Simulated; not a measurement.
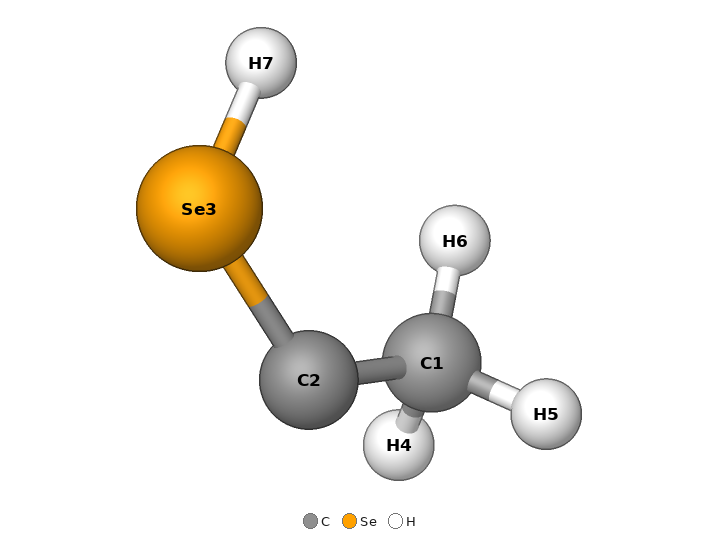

The atoms are numbered. The computed structure is the end point of a PBE-D4/def2-SVP optimisation. No frequency run is at hand to confirm it as a minimum.

Q: What is the geometry at C2?

A: C2 has 2 neighbours (C1 at 1.48, Se3 at 1.78 Å); the arrangement is bent.

Q: Describe the coordination of atom 1.

A: C1 has 4 neighbours (C2 at 1.48, H4 at 1.12, H5 at 1.11, H6 at 1.12 Å); the arrangement is tetrahedral.

Q: What is the geometry at Se3?

A: Se3 has 2 neighbours (C2 at 1.78, H7 at 1.55 Å); the arrangement is bent.

The calculation behind this (7 atoms in its input) took 12 s of wall time on 2 threads of Arm Neoverse V1. The host was shared, so the time is rough. The program was a development build.
